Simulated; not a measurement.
## Run report: FeCo₂, geometry relaxation (part 1 of 2)

System: FeCo₂ (P-3m1, 3 atoms in the cell).
Method: DFT PBE, scalar-relativistic, plane waves, PAW, spin-polarised.

The structure was made by a generator, so it may or may not be a known phase. Figures and captions count atoms from 1; the log counts them from 0 in places.

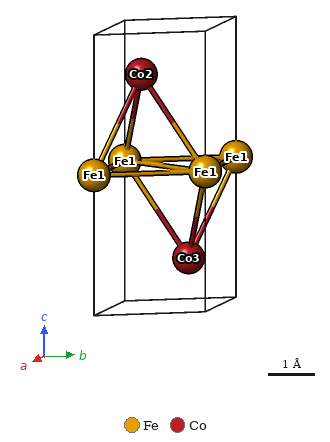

*The input geometry (ball-and-stick view of the cell of the calculation, seen slightly off an axis; atoms are numbered from 1 in the order of the input). An atom can appear more than once, as a periodic image.*

Near neighbours in the periodic cell (some may lie outside the picture): Fe has 6 Co at 2.54 Å and 6 Fe at 2.51 Å; Co has 9 Co at 2.47 to 2.51 Å and 3 Fe at 2.54 Å.

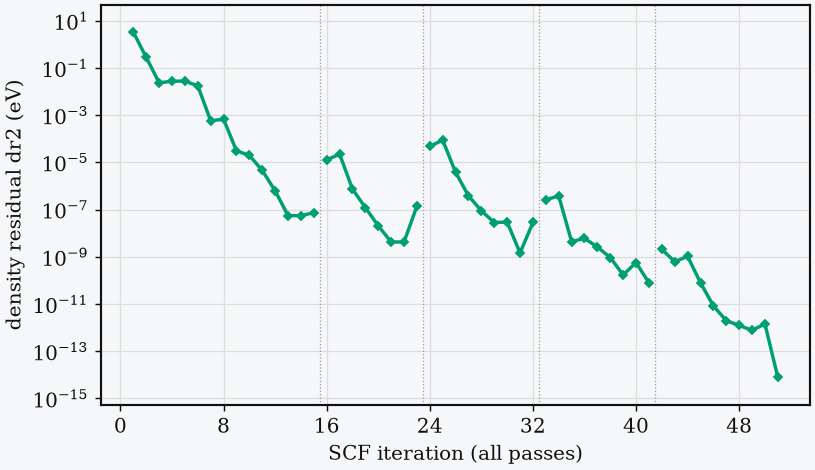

*Convergence of the self-consistent field: density residual dr2 against the SCF iteration. The dotted lines part the SCF passes of the relaxation: geometry steps, rejected trials and re-solves on a re-selected basis.*

The 5 passes take 8 to 15 iterations each, 51 in all.

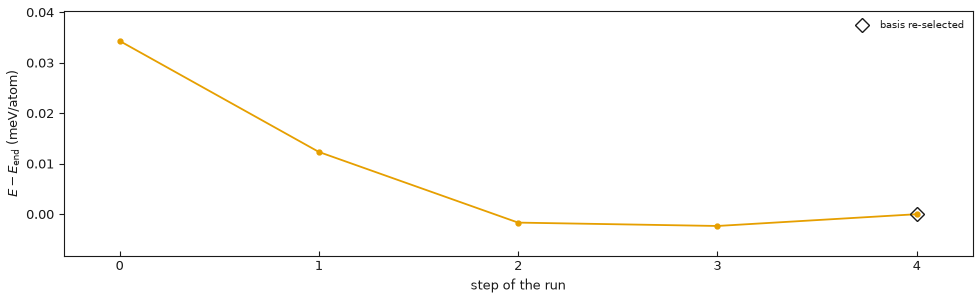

*Progress of the relaxation, step by step (the first geometry is step 0 here and step 1 in the log).*

No atom moves by more than 0.005 Å relative to the cell. The space group stays P-3m1 (No. 164). Over 3 geometry steps the energy falls by next to nothing (0.0 meV per atom). The largest force component goes from 0.024 to 0.0002 eV/Å. The pressure goes from 0.00 to 0.01 GPa. A last SCF at the same geometry on a re-selected plane-wave basis shifts the energy by +0.0 meV per atom.

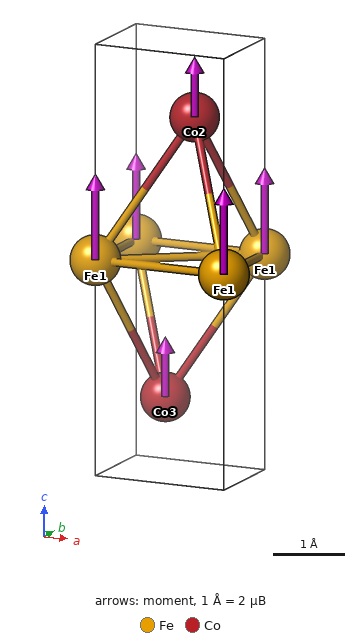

*Magnetic moments of the sites as pink arrows (ball-and-stick view of the cell of the calculation, seen slightly off an axis; atoms are numbered from 1 in the order of the input); small moments hardly show. The run is collinear, so the axis drawn is arbitrary.*

Site moments: Fe1 (2.49 μB); Co2, Co3 (1.75 μB). They are counted near the atoms and needn't add up to the moment of the cell.

The input and output of the run follow.

Input:
```yaml
crystal:
  lattice:
    - [2.5086876548, -2.89e-08, 0.0]
    - [-1.2543438024, 2.1725872536, 0.0]
    - [0.0, 0.0, 6.1826647]
  atoms:
    - { symbol: Fe, position: [0.0, 0.0, 0.5], spin: 2.75 }
    - { symbol: Co, position: [0.6666666667, 0.3333333333, 0.838154], spin: 1.93 }
    - { symbol: Co, position: [0.3333333333, 0.6666666667, 0.161846], spin: 1.93 }
basis:
  ecutwfc: 420
kpoints:
  mp_grid: { grid: [24, 24, 8] }
hamiltonian:
  xc: pbe
scf:
  occupations: { method: gaussian, width: 0.2 }
output:
  forces: true
  stress: true
  eigenvalues: true
  populations: true
magnetization:
  spin_polarized: true
relax:
  adjacent_minimum: "off"
  f_tol: 0.001
  max_steps: 60
  cell: { stress_tol: 0.01 }
```

Run as:
```bash
dft run input.yaml --threads 1 --pin off --max-ram 3072MiB --backend cpu --events-out ev --progress --plain --runs-dir out
```

The program's output:
```
Engine: dft, x86_64-unknown-linux-gnu
Pseudopotentials: kind: paw
Pseudopotential: Fe, paw, valence charge 16, recommended cutoff 420 eV (normal), Fe.paw
Pseudopotential: Co, paw, valence charge 17, recommended cutoff 420 eV (normal), Co.paw
Functional definition: PBE
  parameter kappa = 0.804
  parameter beta = 0.06672455060314922
  exchange = pbe_x(kappa = kappa, mu = beta*pi^2/3)
  correlation = pbe_c(beta = beta)
Crystal: 3 atoms, lattice volume = 33.698 Å³
Basis set: ecut = 420 eV, 675 PW (Γ), exchange–correlation on 36×36×90 points (8 copies of the dense FFT grid, shifted against one another)
Bands: 34, of which v1, the nominal top of the filled ones, is band 25 counted from 1 (24 counted from 0)
Symmetry: 12 space group operations
Space group: P-3m1 (ITA 164), of the structure as read, at distance tolerance 3.2e-5 Å
Magnetic group: BNS 164.85 (UNI 1315), of the structure as read, at distance tolerance 3.2e-5 Å
k-points: 449 of 4608
Non-local potential: Fe, projectors of the file, l = 0: 3, l = 1: 2, l = 2: 3, l = 3: 1
Non-local potential: Co, projectors of the file, l = 0: 3, l = 1: 2, l = 2: 3, l = 3: 1
PAW form: soft (Blöchl's): semilocal exchange-correlation on the pseudo side does not see the compensation charge
PAW one-centre angular grid: Fe, 590 points (default); XC on 64 Gauss nodes
PAW one-centre angular grid: Co, 590 points (default); XC on 64 Gauss nodes
Initial density: superposition of atomic densities (chi_scale 0.1, normalization cell)
Starting moments: Σ|m| = 6.61 μB on 3 of 3 sites
Initial wavefunctions: pseudopotential atomic-orbital guess
Functional: x = pbe(κ = 0.804, μ = 0.2195149727645171), c = pbe(β = 0.06672455060314922)
SCF iter   1: F=—  HF=-14731.950186 eV  |F-HF|=—  |Δ(HF+E_count)|=         —  Δρ=8.79e-2 (↑4.22e-2 ↓8.79e-2)  dr2=3.27e0  dr2_m=2.40e-1  M=6.071 μB ∫|m|=6.240 μB  β_m=0.30  ethr=3.10e-3  ⟨swp⟩=4.8  Hψ=98733  notcnv=0
Mixer restart at iter 1: flushing history
preconditioner: auto → Kerker (q_TF=auto, 2.914 Å⁻¹)  [metal: Δε(μ)=0.001 eV  Ē_g=8.469 eV  σ=0.200 eV  W_gap=0.00  n_scr=10 (ndim 8)  ℏωp=32.6 eV  f_vac=0.000  D(μ)=2.94/eV (n_scr^D=36)]
spin=Collinear: Kerker preconditioning applied to the charge; magnetization (m = ρ↑ − ρ↓) channel mixes plain (no charge-response kernel on spin).
SCF iter   2: F=—  HF=-14730.960522 eV  |F-HF|=—  |Δ(HF+E_count)|=   9.90e-1  Δρ=3.87e-2 (↑1.48e-2 ↓3.87e-2)  dr2=2.80e-1  dr2_m=1.79e-1  M=6.101 μB ∫|m|=6.319 μB  β_m=0.37  ethr=3.10e-3  ⟨swp⟩=2.4  Hψ=51711  notcnv=0  defer=2040
SCF iter   3: F=—  HF=-14731.760536 eV  |F-HF|=—  |Δ(HF+E_count)|=         —  Δρ=1.61e-2 (↑1.61e-2 ↓1.22e-2)  dr2=2.35e-2  dr2_m=4.65e-2  M=6.001 μB ∫|m|=6.283 μB  β_m=0.37  ethr=5.59e-4  ⟨swp⟩=1.9  Hψ=38166  notcnv=0  defer=2039
Mixer restart at iter 3: flushing history
SCF iter   4: F=—  HF=-14732.200395 eV  |F-HF|=—  |Δ(HF+E_count)|=   4.40e-1  Δρ=1.18e-2 (↑1.18e-2 ↓8.41e-3)  dr2=2.75e-2  dr2_m=1.75e-2  M=5.950 μB ∫|m|=6.265 μB  β_m=0.68  ethr=4.69e-5  ⟨swp⟩=2.5  Hψ=53189  notcnv=0  defer=2029
SCF iter   5: F=—  HF=-14732.651257 eV  |F-HF|=—  |Δ(HF+E_count)|=   4.51e-1  Δρ=7.08e-3 (↑5.17e-3 ↓7.08e-3)  dr2=2.77e-2  dr2_m=4.01e-3  M=5.864 μB ∫|m|=6.235 μB  β_m=0.84  ethr=4.69e-5  ⟨swp⟩=2.0  Hψ=58851  notcnv=0  defer=2025
SCF iter   6: F=—  HF=-14732.693120 eV  |F-HF|=—  |Δ(HF+E_count)|=   4.19e-2  Δρ=5.12e-3 (↑3.51e-3 ↓5.12e-3)  dr2=1.74e-2  dr2_m=5.01e-4  M=5.831 μB ∫|m|=6.221 μB  β_m=0.67  ethr=4.69e-5  ⟨swp⟩=2.3  Hψ=46851  notcnv=0  defer=1978
SCF iter   7: F=—  HF=-14732.697526 eV  |F-HF|=—  |Δ(HF+E_count)|=   4.41e-3  Δρ=1.07e-3 (↑6.85e-4 ↓1.07e-3)  dr2=5.78e-4  dr2_m=6.26e-5  M=5.825 μB ∫|m|=6.221 μB  β_m=0.82  ethr=3.49e-5  ⟨swp⟩=2.1  Hψ=44099  notcnv=0  defer=1983
SCF iter   8: F=—  HF=-14732.698301 eV  |F-HF|=—  |Δ(HF+E_count)|=   7.75e-4  Δρ=9.94e-4 (↑4.74e-4 ↓9.94e-4)  dr2=6.73e-4  dr2_m=3.07e-5  M=5.821 μB ∫|m|=6.220 μB  β_m=0.82  ethr=1.16e-6  ⟨swp⟩=2.1  Hψ=44815  notcnv=0  defer=1984
SCF iter   9: F=—  HF=-14732.698294 eV  |F-HF|=—  |Δ(HF+E_count)|=   6.90e-6  Δρ=2.48e-4 (↑1.47e-4 ↓2.48e-4)  dr2=3.08e-5  dr2_m=4.90e-6  M=5.818 μB ∫|m|=6.219 μB  β_m=0.82  ethr=1.16e-6  ⟨swp⟩=1.7  Hψ=35948  notcnv=0  defer=1984
SCF iter  10: F=—  HF=-14732.698301 eV  |F-HF|=—  |Δ(HF+E_count)|=   6.58e-6  Δρ=2.07e-4 (↑2.07e-4 ↓1.36e-4)  dr2=1.98e-5  dr2_m=5.94e-7  M=5.817 μB ∫|m|=6.218 μB  β_m=0.84  ethr=6.15e-8  ⟨swp⟩=2.1  Hψ=48350  notcnv=0  defer=1984
SCF iter  11: F=—  HF=-14732.698297 eV  |F-HF|=—  |Δ(HF+E_count)|=   3.55e-6  Δρ=1.22e-4 (↑3.31e-5 ↓1.22e-4)  dr2=4.55e-6  dr2_m=1.44e-6  M=5.818 μB ∫|m|=6.218 μB  β_m=0.92  ethr=3.96e-8  ⟨swp⟩=2.1  Hψ=42789  notcnv=0  defer=1984
SCF iter  12: F=—  HF=-14732.698297 eV  |F-HF|=—  |Δ(HF+E_count)|=   1.37e-7  Δρ=5.25e-5 (↑2.99e-5 ↓5.25e-5)  dr2=6.25e-7  dr2_m=3.81e-7  M=5.818 μB ∫|m|=6.218 μB  β_m=0.96  ethr=9.11e-9  ⟨swp⟩=1.0  Hψ=30539  notcnv=0  defer=1984
SCF iter  13: F=—  HF=-14732.698297 eV  |F-HF|=—  |Δ(HF+E_count)|=   7.38e-8  Δρ=1.35e-5 (↑4.69e-6 ↓1.35e-5)  dr2=5.57e-8  dr2_m=2.12e-8  M=5.818 μB ∫|m|=6.218 μB  β_m=0.97  ethr=1.25e-9  ⟨swp⟩=1.7  Hψ=36723  notcnv=0  defer=1984
SCF iter  14: F=—  HF=-14732.698297 eV  |F-HF|=—  |Δ(HF+E_count)|=   1.16e-8  Δρ=9.34e-6 (↑2.64e-6 ↓9.34e-6)  dr2=5.51e-8  dr2_m=3.68e-9  M=5.818 μB ∫|m|=6.218 μB  β_m=0.94  ethr=1.11e-10  ⟨swp⟩=1.0  Hψ=30582  notcnv=0  defer=1984
SCF iter  15: F=-14732.698297 eV  HF=-14732.698297 eV  |F-HF|=7.06e-8  |Δ(HF+E_count)|=   2.48e-9  Δρ=8.75e-6 (↑3.77e-6 ↓8.75e-6)  dr2=7.42e-8  dr2_m=2.26e-9  M=5.818 μB ∫|m|=6.218 μB  ethr=1.10e-10  ⟨swp⟩=5.9  Hψ=106058  notcnv=0
SCF 1 converged in 15 iterations: F = -14732.698297 eV  dr2 = 7.42e-8
  greatest PAW one-centre occupation: 1.002 electrons in one spin orbital (limit 2), on the Fe atom at site 0 (counted from 0), in its partial waves of l = 1
relax step   1: F+E_penalty+E_count = -14732.69829701 eV  Δ(F+E_penalty+E_count) = +0.000e0 eV  max|allowed force component| = 2.376e-2 eV/Å  Δτ_max = 0.0000 Å  P = +0.001 GPa  Ω = 33.698 Å³  (15 SCF iters, dr2 threshold 1.00e-7 eV, accepted)
Crystal: 3 atoms, lattice volume = 33.695 Å³
Initial density: handed on by an earlier stage of this run
Starting moments: Σ|m| = 6.61 μB on 3 of 3 sites; this step starts from the density that it was given
Initial wavefunctions: those handed on with the density
iter 1 solved again at ethr=2.57e-8 eV; its pass at ethr=3.10e-3 eV (dr2=1.29e-5 eV) is discarded
SCF iter   1: F=—  HF=-14732.698364 eV  |F-HF|=—  |Δ(HF+E_count)|=         —  Δρ=1.63e-4 (↑1.12e-4 ↓1.63e-4)  dr2=1.27e-5  dr2_m=4.41e-6  M=5.817 μB ∫|m|=6.217 μB  β_m=0.65  ethr=2.57e-8  ⟨swp⟩=2.0  Hψ=127613  notcnv=0
preconditioner: auto → none  [metal: Δε(μ)=0.004 eV  Ē_g=8.707 eV  σ=0.200 eV  W_gap=0.01  n_scr=2 (ndim 8)  ℏωp=32.6 eV  f_vac=0.000  D(μ)=2.94/eV (n_scr^D=36)]
SCF iter   2: F=—  HF=-14732.698367 eV  |F-HF|=—  |Δ(HF+E_count)|=   2.97e-6  Δρ=8.76e-5 (↑7.53e-5 ↓8.76e-5)  dr2=2.24e-5  dr2_m=1.14e-6  M=5.817 μB ∫|m|=6.218 μB  β_m=0.30  ethr=2.53e-8  ⟨swp⟩=2.0  Hψ=42199  notcnv=0
SCF iter   3: F=—  HF=-14732.698362 eV  |F-HF|=—  |Δ(HF+E_count)|=   4.85e-6  Δρ=7.43e-5 (↑4.44e-5 ↓7.43e-5)  dr2=7.40e-7  dr2_m=9.39e-7  M=5.817 μB ∫|m|=6.218 μB  β_m=0.36  ethr=2.53e-8  ⟨swp⟩=2.0  Hψ=40667  notcnv=0
SCF iter   4: F=—  HF=-14732.698363 eV  |F-HF|=—  |Δ(HF+E_count)|=   4.81e-7  Δρ=2.92e-5 (↑2.41e-5 ↓2.92e-5)  dr2=1.21e-7  dr2_m=1.73e-7  M=5.817 μB ∫|m|=6.218 μB  β_m=0.36  ethr=1.48e-9  ⟨swp⟩=2.3  Hψ=48504  notcnv=0
SCF iter   5: F=—  HF=-14732.698363 eV  |F-HF|=—  |Δ(HF+E_count)|=   7.86e-8  Δρ=1.09e-5 (↑6.53e-6 ↓1.09e-5)  dr2=2.06e-8  dr2_m=1.84e-8  M=5.817 μB ∫|m|=6.218 μB  β_m=0.55  ethr=2.41e-10  ⟨swp⟩=2.4  Hψ=46623  notcnv=0
SCF iter   6: F=—  HF=-14732.698363 eV  |F-HF|=—  |Δ(HF+E_count)|=   4.94e-8  Δρ=4.08e-6 (↑3.66e-6 ↓4.08e-6)  dr2=4.23e-9  dr2_m=3.79e-9  M=5.817 μB ∫|m|=6.218 μB  β_m=0.67  ethr=4.13e-11  ⟨swp⟩=2.2  Hψ=46009  notcnv=0
SCF iter   7: F=—  HF=-14732.698363 eV  |F-HF|=—  |Δ(HF+E_count)|=   1.12e-8  Δρ=3.53e-6 (↑3.53e-6 ↓3.22e-6)  dr2=4.26e-9  dr2_m=1.97e-9  M=5.817 μB ∫|m|=6.218 μB  β_m=0.59  ethr=8.46e-12  ⟨swp⟩=2.0  Hψ=51454  notcnv=0
SCF iter   8: F=-14732.698363 eV  HF=-14732.698363 eV  |F-HF|=1.35e-7  |Δ(HF+E_count)|=   6.95e-9  Δρ=1.26e-5 (↑3.85e-6 ↓1.26e-5)  dr2=1.41e-7  dr2_m=6.92e-9  M=5.817 μB ∫|m|=6.218 μB  ethr=8.46e-12  ⟨swp⟩=1.3  Hψ=80522  notcnv=0
SCF 2 converged in 8 iterations: F = -14732.698363 eV  dr2 = 1.41e-7
relax step   2: F+E_penalty+E_count = -14732.69836293 eV  Δ(F+E_penalty+E_count) = -6.591e-5 eV  max|allowed force component| = 1.602e-2 eV/Å  Δτ_max = 0.0007 Å  P = +0.007 GPa  Ω = 33.695 Å³  energy of the carried Pulay correction = +2.304e-6 eV  (8 SCF iters, dr2 threshold 1.99e-7 eV, accepted)
iter 1 solved again at ethr=9.89e-8 eV; its pass at ethr=3.10e-3 eV (dr2=4.94e-5 eV) is discarded
SCF iter   1: F=—  HF=-14732.698410 eV  |F-HF|=—  |Δ(HF+E_count)|=         —  Δρ=3.14e-4 (↑2.08e-4 ↓3.14e-4)  dr2=4.78e-5  dr2_m=1.59e-5  M=5.816 μB ∫|m|=6.217 μB  β_m=0.65  ethr=9.89e-8  ⟨swp⟩=2.1  Hψ=127630  notcnv=0
preconditioner: auto → none  [metal: Δε(μ)=0.002 eV  Ē_g=8.708 eV  σ=0.200 eV  W_gap=0.01  n_scr=2 (ndim 8)  ℏωp=32.6 eV  f_vac=0.000  D(μ)=2.96/eV (n_scr^D=36)]
SCF iter   2: F=—  HF=-14732.698422 eV  |F-HF|=—  |Δ(HF+E_count)|=   1.15e-5  Δρ=1.63e-4 (↑1.48e-4 ↓1.63e-4)  dr2=8.76e-5  dr2_m=3.99e-6  M=5.817 μB ∫|m|=6.217 μB  β_m=0.34  ethr=9.55e-8  ⟨swp⟩=2.0  Hψ=42212  notcnv=0
SCF iter   3: F=—  HF=-14732.698403 eV  |F-HF|=—  |Δ(HF+E_count)|=   1.90e-5  Δρ=1.35e-4 (↑8.29e-5 ↓1.35e-4)  dr2=3.77e-6  dr2_m=3.09e-6  M=5.816 μB ∫|m|=6.217 μB  β_m=0.38  ethr=9.55e-8  ⟨swp⟩=2.0  Hψ=40864  notcnv=0
SCF iter   4: F=—  HF=-14732.698404 eV  |F-HF|=—  |Δ(HF+E_count)|=   1.61e-6  Δρ=5.42e-5 (↑4.98e-5 ↓5.42e-5)  dr2=3.81e-7  dr2_m=6.61e-7  M=5.816 μB ∫|m|=6.217 μB  β_m=0.38  ethr=7.53e-9  ⟨swp⟩=2.1  Hψ=43200  notcnv=0
SCF iter   5: F=—  HF=-14732.698404 eV  |F-HF|=—  |Δ(HF+E_count)|=   2.42e-7  Δρ=2.23e-5 (↑1.38e-5 ↓2.23e-5)  dr2=8.89e-8  dr2_m=8.44e-8  M=5.816 μB ∫|m|=6.217 μB  β_m=0.58  ethr=7.63e-10  ⟨swp⟩=2.1  Hψ=46163  notcnv=0
SCF iter   6: F=—  HF=-14732.698405 eV  |F-HF|=—  |Δ(HF+E_count)|=   2.38e-7  Δρ=9.46e-6 (↑9.46e-6 ↓9.26e-6)  dr2=2.83e-8  dr2_m=2.14e-8  M=5.816 μB ∫|m|=6.217 μB  β_m=0.66  ethr=1.78e-10  ⟨swp⟩=2.4  Hψ=49919  notcnv=0
SCF iter   7: F=—  HF=-14732.698405 eV  |F-HF|=—  |Δ(HF+E_count)|=   5.56e-8  Δρ=9.10e-6 (↑9.10e-6 ↓8.35e-6)  dr2=2.95e-8  dr2_m=1.39e-8  M=5.816 μB ∫|m|=6.217 μB  β_m=0.58  ethr=5.66e-11  ⟨swp⟩=2.0  Hψ=51537  notcnv=0
SCF iter   8: F=—  HF=-14732.698405 eV  |F-HF|=—  |Δ(HF+E_count)|=   1.00e-8  Δρ=2.82e-6 (↑1.71e-6 ↓2.82e-6)  dr2=1.46e-9  dr2_m=1.37e-9  M=5.816 μB ∫|m|=6.217 μB  β_m=0.79  ethr=5.66e-11  ⟨swp⟩=2.1  Hψ=44141  notcnv=0
SCF iter   9: F=-14732.698405 eV  HF=-14732.698405 eV  |F-HF|=2.73e-8  |Δ(HF+E_count)|=   3.26e-9  Δρ=5.41e-6 (↑2.52e-6 ↓5.41e-6)  dr2=2.84e-8  dr2_m=8.73e-10  M=5.816 μB ∫|m|=6.217 μB  ethr=2.93e-12  ⟨swp⟩=1.4  Hψ=85679  notcnv=0
SCF 3 converged in 9 iterations: F = -14732.698405 eV  dr2 = 2.84e-8
relax step   3: F+E_penalty+E_count = -14732.69840471 eV  Δ(F+E_penalty+E_count) = -4.178e-5 eV  max|allowed force component| = 1.009e-3 eV/Å  Δτ_max = 0.0014 Å  P = -0.009 GPa  Ω = 33.695 Å³  energy of the carried Pulay correction = +2.120e-6 eV  (9 SCF iters, dr2 threshold 6.66e-8 eV, accepted)
```

The PBE cell relaxation behind this (3 atoms in its input) took 4 min of wall time on one thread of Intel Xeon 6975P-C (Granite Rapids), with a peak memory of 1 GiB. The host was shared, so the time is rough. The program was a development build.
